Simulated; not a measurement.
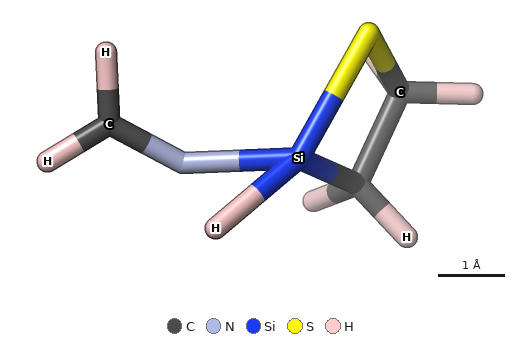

Fig. 1: The starting structure (stick view, seen at a tilt).

**C3H7NSSi: molecular dynamics (part 1 of 5)**

C3H7NSSi, computed with RKS B3LYP-D4/def2-SVP.

It belongs to a series of runs on one base structure; here: dynamics from the highest image of the converged band.

## Log
```
Engine: dft, aarch64-unknown-linux-gnu
Functional definition: B3LYP
  parameter a0 = 0.2
  parameter ax = 0.72
  parameter ac = 0.81
  exchange = (1 - a0 - ax)*slater_x + ax*b88_x + a0*exact_x
  correlation = (1 - ac)*vwn_rpa_c + ac*lyp_c
1391 factors; integrals over basis functions are off by at most 3.8e-4 eV
mean field evaluation 1: about -23405.4173 eV, gradient 6.8e1 eV
mean field evaluation 2: about -23374.2751 eV, gradient 1.2e2 eV
mean field evaluation 4: about -23416.8499 eV, gradient 1.4e1 eV
mean field evaluation 8: about -23417.3431 eV, gradient 3.1e-1 eV
mean field evaluation 16: about -23417.3434 eV, gradient 3.8e-5 eV
mean field -23417.34340211 eV, -860.5714971821 hartree, gradient 3.8e-5 eV, S^2 0.000000; 0 other end points of the search recorded, 0 dependent functions left out
the calculation of the forces begins
reference -23417.34366800 eV, -860.5715069533 hartree; 31, 31 occupied and 96, 96 virtual orbitals, 1391 factors
md step     0: t =     0.00 fs  T =   100.0 K  F+E_penalty+E_count = -23417.90006469 eV  E_kin = 0.142186 eV  conserved = -23417.75787869 eV  (29 SCF iters)
these checks for a lower state are left out or cut short: starts, cluster_reference, orbital_swaps, neighbouring_geometries, increment
1391 factors; integrals over basis functions are off by at most 3.9e-4 eV
mean field -23417.33970588 eV, -860.5713613481 hartree, gradient 1.9e-5 eV, S^2 0.000000; 0 other end points of the search recorded, 0 dependent functions left out
the calculation of the forces begins
reference -23417.33997170 eV, -860.5713711168 hartree; 31, 31 occupied and 96, 96 virtual orbitals, 1391 factors
md step     1: t =     0.50 fs  T =    97.3 K  F+E_penalty+E_count = -23417.89612044 eV  E_kin = 0.138311 eV  conserved = -23417.75780917 eV  (27 SCF iters)
[... from here on the SCF iterations and repeated set-up lines of each step are left out, up to the last step ...]
md step     2: t =     1.00 fs  T =    90.1 K  F+E_penalty+E_count = -23417.88573412 eV  E_kin = 0.128108 eV  conserved = -23417.75762565 eV  (27 SCF iters)
md step     3: t =     1.50 fs  T =    80.5 K  F+E_penalty+E_count = -23417.87178782 eV  E_kin = 0.114401 eV  conserved = -23417.75738722 eV  (27 SCF iters)
md step     4: t =     2.00 fs  T =    70.9 K  F+E_penalty+E_count = -23417.85802139 eV  E_kin = 0.100850 eV  conserved = -23417.75717131 eV  (27 SCF iters)
md step     5: t =     2.50 fs  T =    63.8 K  F+E_penalty+E_count = -23417.84782232 eV  E_kin = 0.090776 eV  conserved = -23417.75704679 eV  (27 SCF iters)
md step     6: t =     3.00 fs  T =    60.6 K  F+E_penalty+E_count = -23417.84314875 eV  E_kin = 0.086100 eV  conserved = -23417.75704912 eV  (27 SCF iters)
md step     7: t =     3.50 fs  T =    61.1 K  F+E_penalty+E_count = -23417.84397599 eV  E_kin = 0.086809 eV  conserved = -23417.75716740 eV  (27 SCF iters)
md step     8: t =     4.00 fs  T =    64.1 K  F+E_penalty+E_count = -23417.84846050 eV  E_kin = 0.091109 eV  conserved = -23417.75735140 eV  (27 SCF iters)
md step     9: t =     4.50 fs  T =    67.6 K  F+E_penalty+E_count = -23417.85371882 eV  E_kin = 0.096186 eV  conserved = -23417.75753290 eV  (27 SCF iters)
md step    10: t =     5.00 fs  T =    69.8 K  F+E_penalty+E_count = -23417.85689912 eV  E_kin = 0.099251 eV  conserved = -23417.75764847 eV  (27 SCF iters)
md step    11: t =     5.50 fs  T =    69.3 K  F+E_penalty+E_count = -23417.85618191 eV  E_kin = 0.098524 eV  conserved = -23417.75765777 eV  (28 SCF iters)
md step    12: t =     6.00 fs  T =    66.0 K  F+E_penalty+E_count = -23417.85142826 eV  E_kin = 0.093877 eV  conserved = -23417.75755152 eV  (28 SCF iters)
md step    13: t =     6.50 fs  T =    61.2 K  F+E_penalty+E_count = -23417.84432392 eV  E_kin = 0.086969 eV  conserved = -23417.75735526 eV  (27 SCF iters)
md step    14: t =     7.00 fs  T =    56.9 K  F+E_penalty+E_count = -23417.83796818 eV  E_kin = 0.080843 eV  conserved = -23417.75712485 eV  (27 SCF iters)
md step    15: t =     7.50 fs  T =    55.6 K  F+E_penalty+E_count = -23417.83598717 eV  E_kin = 0.079055 eV  conserved = -23417.75693170 eV  (27 SCF iters)
md step    16: t =     8.00 fs  T =    59.5 K  F+E_penalty+E_count = -23417.84141531 eV  E_kin = 0.084578 eV  conserved = -23417.75683770 eV  (28 SCF iters)
md step    17: t =     8.50 fs  T =    69.5 K  F+E_penalty+E_count = -23417.85573679 eV  E_kin = 0.098868 eV  conserved = -23417.75686891 eV  (27 SCF iters)
md step    18: t =     9.00 fs  T =    85.4 K  F+E_penalty+E_count = -23417.87848687 eV  E_kin = 0.121485 eV  conserved = -23417.75700230 eV  (27 SCF iters)
md step    19: t =     9.50 fs  T =   105.8 K  F+E_penalty+E_count = -23417.90761517 eV  E_kin = 0.150442 eV  conserved = -23417.75717351 eV  (33 SCF iters)
md step    20: t =    10.00 fs  T =   128.8 K  F+E_penalty+E_count = -23417.94049071 eV  E_kin = 0.183189 eV  conserved = -23417.75730142 eV  (30 SCF iters)
md step    21: t =    10.50 fs  T =   153.2 K  F+E_penalty+E_count = -23417.97516480 eV  E_kin = 0.217845 eV  conserved = -23417.75731977 eV  (32 SCF iters)
md step    22: t =    11.00 fs  T =   178.8 K  F+E_penalty+E_count = -23418.01142386 eV  E_kin = 0.254226 eV  conserved = -23417.75719822 eV  (33 SCF iters)
md step    23: t =    11.50 fs  T =   207.0 K  F+E_penalty+E_count = -23418.05128451 eV  E_kin = 0.294332 eV  conserved = -23417.75695208 eV  (33 SCF iters)
md step    24: t =    12.00 fs  T =   240.6 K  F+E_penalty+E_count = -23418.09877595 eV  E_kin = 0.342137 eV  conserved = -23417.75663881 eV  (33 SCF iters)
md step    25: t =    12.50 fs  T =   283.2 K  F+E_penalty+E_count = -23418.15906138 eV  E_kin = 0.402717 eV  conserved = -23417.75634392 eV  (32 SCF iters, 3 dispersion substeps)
md step    26: t =    13.00 fs  T =   338.3 K  F+E_penalty+E_count = -23418.23713235 eV  E_kin = 0.480977 eV  conserved = -23417.75615547 eV  (32 SCF iters, 3 dispersion substeps)
md step    27: t =    13.50 fs  T =   408.1 K  F+E_penalty+E_count = -23418.33644606 eV  E_kin = 0.580307 eV  conserved = -23417.75613858 eV  (32 SCF iters, 3 dispersion substeps)
md step    28: t =    14.00 fs  T =   493.4 K  F+E_penalty+E_count = -23418.45792057 eV  E_kin = 0.701605 eV  conserved = -23417.75631526 eV  (32 SCF iters, 3 dispersion substeps)
md step    29: t =    14.50 fs  T =   592.8 K  F+E_penalty+E_count = -23418.59958566 eV  E_kin = 0.842925 eV  conserved = -23417.75666031 eV  (32 SCF iters, 3 dispersion substeps)
md step    30: t =    15.00 fs  T =   703.2 K  F+E_penalty+E_count = -23418.75694884 eV  E_kin = 0.999834 eV  conserved = -23417.75711458 eV  (32 SCF iters, 3 dispersion substeps)
md step    31: t =    15.50 fs  T =   820.2 K  F+E_penalty+E_count = -23418.92388271 eV  E_kin = 1.166276 eV  conserved = -23417.75760685 eV  (32 SCF iters, 3 dispersion substeps)
md step    32: t =    16.00 fs  T =   939.4 K  F+E_penalty+E_count = -23419.09370421 eV  E_kin = 1.335630 eV  conserved = -23417.75807406 eV  (32 SCF iters, 3 dispersion substeps)
md step    33: t =    16.50 fs  T =  1056.1 K  F+E_penalty+E_count = -23419.26013341 eV  E_kin = 1.501657 eV  conserved = -23417.75847638 eV  (32 SCF iters, 3 dispersion substeps)
md step    34: t =    17.00 fs  T =  1166.9 K  F+E_penalty+E_count = -23419.41791125 eV  E_kin = 1.659110 eV  conserved = -23417.75880147 eV  (32 SCF iters, 3 dispersion substeps)
md step    35: t =    17.50 fs  T =  1268.7 K  F+E_penalty+E_count = -23419.56299757 eV  E_kin = 1.803938 eV  conserved = -23417.75905993 eV  (31 SCF iters, 3 dispersion substeps)
md step    36: t =    18.00 fs  T =  1359.6 K  F+E_penalty+E_count = -23419.69239853 eV  E_kin = 1.933123 eV  conserved = -23417.75927567 eV  (32 SCF iters, 3 dispersion substeps)
md step    37: t =    18.50 fs  T =  1437.8 K  F+E_penalty+E_count = -23419.80376325 eV  E_kin = 2.044289 eV  conserved = -23417.75947434 eV  (31 SCF iters, 3 dispersion substeps)
md step    38: t =    19.00 fs  T =  1501.7 K  F+E_penalty+E_count = -23419.89493834 eV  E_kin = 2.135267 eV  conserved = -23417.75967106 eV  (32 SCF iters, 3 dispersion substeps)
md step    39: t =    19.50 fs  T =  1550.0 K  F+E_penalty+E_count = -23419.96369133 eV  E_kin = 2.203829 eV  conserved = -23417.75986209 eV  (30 SCF iters, 3 dispersion substeps)
md step    40: t =    20.00 fs  T =  1580.8 K  F+E_penalty+E_count = -23420.00775765 eV  E_kin = 2.247737 eV  conserved = -23417.76002018 eV  (32 SCF iters, 3 dispersion substeps)
md step    41: t =    20.50 fs  T =  1593.1 K  F+E_penalty+E_count = -23420.02525037 eV  E_kin = 2.265144 eV  conserved = -23417.76010601 eV  (33 SCF iters, 3 dispersion substeps)
md step    42: t =    21.00 fs  T =  1586.1 K  F+E_penalty+E_count = -23420.01528668 eV  E_kin = 2.255205 eV  conserved = -23417.76008193 eV  (32 SCF iters, 3 dispersion substeps)
md step    43: t =    21.50 fs  T =  1560.4 K  F+E_penalty+E_count = -23419.97858441 eV  E_kin = 2.218653 eV  conserved = -23417.75993139 eV  (32 SCF iters, 3 dispersion substeps)
md step    44: t =    22.00 fs  T =  1517.8 K  F+E_penalty+E_count = -23419.91777342 eV  E_kin = 2.158112 eV  conserved = -23417.75966104 eV  (32 SCF iters, 3 dispersion substeps)
md step    45: t =    22.50 fs  T =  1461.5 K  F+E_penalty+E_count = -23419.83730795 eV  E_kin = 2.078005 eV  conserved = -23417.75930344 eV  (33 SCF iters, 3 dispersion substeps)
md step    46: t =    23.00 fs  T =  1395.4 K  F+E_penalty+E_count = -23419.74293209 eV  E_kin = 1.984021 eV  conserved = -23417.75891063 eV  (33 SCF iters, 3 dispersion substeps)
md step    47: t =    23.50 fs  T =  1323.8 K  F+E_penalty+E_count = -23419.64075585 eV  E_kin = 1.882213 eV  conserved = -23417.75854270 eV  (35 SCF iters, 3 dispersion substeps)
md step    48: t =    24.00 fs  T =  1250.4 K  F+E_penalty+E_count = -23419.53616357 eV  E_kin = 1.777911 eV  conserved = -23417.75825257 eV  (35 SCF iters, 3 dispersion substeps)
md step    49: t =    24.50 fs  T =  1178.0 K  F+E_penalty+E_count = -23419.43295574 eV  E_kin = 1.674885 eV  conserved = -23417.75807093 eV  (35 SCF iters, 3 dispersion substeps)
md step    50: t =    25.00 fs  T =  1107.7 K  F+E_penalty+E_count = -23419.33306131 eV  E_kin = 1.575060 eV  conserved = -23417.75800102 eV  (35 SCF iters, 3 dispersion substeps)
md step    51: t =    25.50 fs  T =  1040.0 K  F+E_penalty+E_count = -23419.23679240 eV  E_kin = 1.478775 eV  conserved = -23417.75801780 eV  (35 SCF iters, 3 dispersion substeps)
md step    52: t =    26.00 fs  T =   974.3 K  F+E_penalty+E_count = -23419.14339789 eV  E_kin = 1.385326 eV  conserved = -23417.75807198 eV  (35 SCF iters, 3 dispersion substeps)
md step    53: t =    26.50 fs  T =   909.9 K  F+E_penalty+E_count = -23419.05178829 eV  E_kin = 1.293687 eV  conserved = -23417.75810115 eV  (34 SCF iters, 3 dispersion substeps)
md step    54: t =    27.00 fs  T =   846.3 K  F+E_penalty+E_count = -23418.96137005 eV  E_kin = 1.203318 eV  conserved = -23417.75805185 eV  (34 SCF iters, 3 dispersion substeps)
md step    55: t =    27.50 fs  T =   784.1 K  F+E_penalty+E_count = -23418.87276889 eV  E_kin = 1.114870 eV  conserved = -23417.75789903 eV  (34 SCF iters, 3 dispersion substeps)
md step    56: t =    28.00 fs  T =   724.8 K  F+E_penalty+E_count = -23418.78815388 eV  E_kin = 1.030498 eV  conserved = -23417.75765623 eV  (34 SCF iters, 3 dispersion substeps)
md step    57: t =    28.50 fs  T =   670.7 K  F+E_penalty+E_count = -23418.71098684 eV  E_kin = 0.953612 eV  conserved = -23417.75737474 eV  (31 SCF iters, 3 dispersion substeps)
md step    58: t =    29.00 fs  T =   624.6 K  F+E_penalty+E_count = -23418.64524853 eV  E_kin = 0.888125 eV  conserved = -23417.75712388 eV  (33 SCF iters, 3 dispersion substeps)
md step    59: t =    29.50 fs  T =   589.0 K  F+E_penalty+E_count = -23418.59449651 eV  E_kin = 0.837531 eV  conserved = -23417.75696512 eV  (34 SCF iters, 3 dispersion substeps)
md step    60: t =    30.00 fs  T =   565.7 K  F+E_penalty+E_count = -23418.56124728 eV  E_kin = 0.804317 eV  conserved = -23417.75692989 eV  (33 SCF iters, 3 dispersion substeps)
md step    61: t =    30.50 fs  T =   555.4 K  F+E_penalty+E_count = -23418.54679304 eV  E_kin = 0.789762 eV  conserved = -23417.75703125 eV  (34 SCF iters, 3 dispersion substeps)
md step    62: t =    31.00 fs  T =   558.1 K  F+E_penalty+E_count = -23418.55074801 eV  E_kin = 0.793470 eV  conserved = -23417.75727803 eV  (34 SCF iters, 3 dispersion substeps)
md step    63: t =    31.50 fs  T =   571.4 K  F+E_penalty+E_count = -23418.57008214 eV  E_kin = 0.812421 eV  conserved = -23417.75766131 eV  (35 SCF iters, 3 dispersion substeps)
md step    64: t =    32.00 fs  T =   591.3 K  F+E_penalty+E_count = -23418.59885036 eV  E_kin = 0.840704 eV  conserved = -23417.75814633 eV  (34 SCF iters, 3 dispersion substeps)
md step    65: t =    32.50 fs  T =   612.2 K  F+E_penalty+E_count = -23418.62918819 eV  E_kin = 0.870493 eV  conserved = -23417.75869500 eV  (36 SCF iters, 3 dispersion substeps)
md step    66: t =    33.00 fs  T =   628.2 K  F+E_penalty+E_count = -23418.65252611 eV  E_kin = 0.893246 eV  conserved = -23417.75928050 eV  (35 SCF iters, 3 dispersion substeps)
md step    67: t =    33.50 fs  T =   633.3 K  F+E_penalty+E_count = -23418.66038331 eV  E_kin = 0.900527 eV  conserved = -23417.75985624 eV  (35 SCF iters, 3 dispersion substeps)
md step    68: t =    34.00 fs  T =   622.3 K  F+E_penalty+E_count = -23418.64518930 eV  E_kin = 0.884872 eV  conserved = -23417.76031728 eV  (35 SCF iters, 3 dispersion substeps)
md step    69: t =    34.50 fs  T =   591.8 K  F+E_penalty+E_count = -23418.60190723 eV  E_kin = 0.841439 eV  conserved = -23417.76046802 eV  (35 SCF iters, 3 dispersion substeps)
md step    70: t =    35.00 fs  T =   542.2 K  F+E_penalty+E_count = -23418.53091365 eV  E_kin = 0.770871 eV  conserved = -23417.76004306 eV  (35 SCF iters, 3 dispersion substeps)
md step    71: t =    35.50 fs  T =   480.2 K  F+E_penalty+E_count = -23418.44167022 eV  E_kin = 0.682822 eV  conserved = -23417.75884798 eV  (35 SCF iters, 3 dispersion substeps)
md step    72: t =    36.00 fs  T =   420.6 K  F+E_penalty+E_count = -23418.35501177 eV  E_kin = 0.597998 eV  conserved = -23417.75701352 eV  (34 SCF iters, 3 dispersion substeps)
md step    73: t =    36.50 fs  T =   383.5 K  F+E_penalty+E_count = -23418.30044431 eV  E_kin = 0.545261 eV  conserved = -23417.75518360 eV  (33 SCF iters, 3 dispersion substeps)
md step    74: t =    37.00 fs  T =   388.1 K  F+E_penalty+E_count = -23418.30617135 eV  E_kin = 0.551862 eV  conserved = -23417.75430914 eV  (32 SCF iters, 3 dispersion substeps)
md step    75: t =    37.50 fs  T =   443.3 K  F+E_penalty+E_count = -23418.38524549 eV  E_kin = 0.630249 eV  conserved = -23417.75499636 eV  (32 SCF iters, 3 dispersion substeps)
md step    76: t =    38.00 fs  T =   541.7 K  F+E_penalty+E_count = -23418.52712253 eV  E_kin = 0.770161 eV  conserved = -23417.75696153 eV  (30 SCF iters, 3 dispersion substeps)
md step    77: t =    38.50 fs  T =   663.0 K  F+E_penalty+E_count = -23418.70194282 eV  E_kin = 0.942715 eV  conserved = -23417.75922796 eV  (33 SCF iters, 3 dispersion substeps)
md step    78: t =    39.00 fs  T =   783.4 K  F+E_penalty+E_count = -23418.87470408 eV  E_kin = 1.113844 eV  conserved = -23417.76085994 eV  (33 SCF iters, 3 dispersion substeps)
md step    79: t =    39.50 fs  T =   884.5 K  F+E_penalty+E_count = -23419.01908493 eV  E_kin = 1.257593 eV  conserved = -23417.76149152 eV  (33 SCF iters, 3 dispersion substeps)
md step    80: t =    40.00 fs  T =   957.9 K  F+E_penalty+E_count = -23419.12331274 eV  E_kin = 1.362013 eV  conserved = -23417.76129990 eV  (31 SCF iters, 3 dispersion substeps)
md step    81: t =    40.50 fs  T =  1003.9 K  F+E_penalty+E_count = -23419.18805365 eV  E_kin = 1.427361 eV  conserved = -23417.76069304 eV  (33 SCF iters, 3 dispersion substeps)
md step    82: t =    41.00 fs  T =  1027.3 K  F+E_penalty+E_count = -23419.22069912 eV  E_kin = 1.460675 eV  conserved = -23417.76002386 eV  (33 SCF iters, 3 dispersion substeps)
md step    83: t =    41.50 fs  T =  1034.4 K  F+E_penalty+E_count = -23419.23019553 eV  E_kin = 1.470710 eV  conserved = -23417.75948510 eV  (33 SCF iters, 3 dispersion substeps)
md step    84: t =    42.00 fs  T =  1030.4 K  F+E_penalty+E_count = -23419.22423807 eV  E_kin = 1.465116 eV  conserved = -23417.75912200 eV  (33 SCF iters, 3 dispersion substeps)
md step    85: t =    42.50 fs  T =  1019.7 K  F+E_penalty+E_count = -23419.20876325 eV  E_kin = 1.449858 eV  conserved = -23417.75890485 eV  (32 SCF iters, 3 dispersion substeps)
md step    86: t =    43.00 fs  T =  1005.3 K  F+E_penalty+E_count = -23419.18825995 eV  E_kin = 1.429457 eV  conserved = -23417.75880248 eV  (32 SCF iters, 3 dispersion substeps)
md step    87: t =    43.50 fs  T =   988.5 K  F+E_penalty+E_count = -23419.16428851 eV  E_kin = 1.405529 eV  conserved = -23417.75875964 eV  (32 SCF iters, 3 dispersion substeps)
md step    88: t =    44.00 fs  T =   967.4 K  F+E_penalty+E_count = -23419.13409494 eV  E_kin = 1.375473 eV  conserved = -23417.75862158 eV  (34 SCF iters, 3 dispersion substeps)
md step    89: t =    44.50 fs  T =   940.9 K  F+E_penalty+E_count = -23419.09614877 eV  E_kin = 1.337793 eV  conserved = -23417.75835580 eV  (32 SCF iters, 3 dispersion substeps)
md step    90: t =    45.00 fs  T =   911.4 K  F+E_penalty+E_count = -23419.05394513 eV  E_kin = 1.295888 eV  conserved = -23417.75805725 eV  (32 SCF iters, 3 dispersion substeps)
md step    91: t =    45.50 fs  T =   882.8 K  F+E_penalty+E_count = -23419.01297671 eV  E_kin = 1.255187 eV  conserved = -23417.75778980 eV  (32 SCF iters, 3 dispersion substeps)
md step    92: t =    46.00 fs  T =   858.4 K  F+E_penalty+E_count = -23418.97812851 eV  E_kin = 1.220536 eV  conserved = -23417.75759261 eV  (32 SCF iters, 3 dispersion substeps)
md step    93: t =    46.50 fs  T =   840.7 K  F+E_penalty+E_count = -23418.95281403 eV  E_kin = 1.195318 eV  conserved = -23417.75749612 eV  (32 SCF iters, 3 dispersion substeps)
md step    94: t =    47.00 fs  T =   830.7 K  F+E_penalty+E_count = -23418.93864726 eV  E_kin = 1.181135 eV  conserved = -23417.75751181 eV  (33 SCF iters, 3 dispersion substeps)
md step    95: t =    47.50 fs  T =   828.3 K  F+E_penalty+E_count = -23418.93539555 eV  E_kin = 1.177774 eV  conserved = -23417.75762110 eV  (30 SCF iters, 3 dispersion substeps)
md step    96: t =    48.00 fs  T =   832.4 K  F+E_penalty+E_count = -23418.94134599 eV  E_kin = 1.183571 eV  conserved = -23417.75777494 eV  (32 SCF iters, 3 dispersion substeps)
md step    97: t =    48.50 fs  T =   841.3 K  F+E_penalty+E_count = -23418.95408991 eV  E_kin = 1.196178 eV  conserved = -23417.75791172 eV  (33 SCF iters, 3 dispersion substeps)
md step    98: t =    49.00 fs  T =   853.5 K  F+E_penalty+E_count = -23418.97147722 eV  E_kin = 1.213496 eV  conserved = -23417.75798153 eV  (33 SCF iters, 3 dispersion substeps)
md step    99: t =    49.50 fs  T =   868.2 K  F+E_penalty+E_count = -23418.99236147 eV  E_kin = 1.234394 eV  conserved = -23417.75796734 eV  (33 SCF iters, 3 dispersion substeps)
md step   100: t =    50.00 fs  T =   885.4 K  F+E_penalty+E_count = -23419.01679246 eV  E_kin = 1.258897 eV  conserved = -23417.75789514 eV  (33 SCF iters, 3 dispersion substeps)
md step   101: t =    50.50 fs  T =   905.6 K  F+E_penalty+E_count = -23419.04548573 eV  E_kin = 1.287658 eV  conserved = -23417.75782804 eV  (33 SCF iters, 3 dispersion substeps)
md step   102: t =    51.00 fs  T =   929.0 K  F+E_penalty+E_count = -23419.07871717 eV  E_kin = 1.320881 eV  conserved = -23417.75783649 eV  (33 SCF iters, 3 dispersion substeps)
md step   103: t =    51.50 fs  T =   954.8 K  F+E_penalty+E_count = -23419.11553211 eV  E_kin = 1.357585 eV  conserved = -23417.75794753 eV  (32 SCF iters, 3 dispersion substeps)
md step   104: t =    52.00 fs  T =   982.5 K  F+E_penalty+E_count = -23419.15504200 eV  E_kin = 1.396915 eV  conserved = -23417.75812703 eV  (32 SCF iters, 3 dispersion substeps)
```

Run time: the B3LYP-D4/def2-SVP dynamics run behind this (13 atoms in its input) took 19 min (wall time) on 2 threads of Arm Neoverse N1, with a peak memory of 0.32 GiB. The command was `dft run input.yaml --threads 2 --pin off --max-ram 3072MiB --backend cpu --events-out ev --progress --plain --runs-dir out`. The host was shared, and the program was a development build.
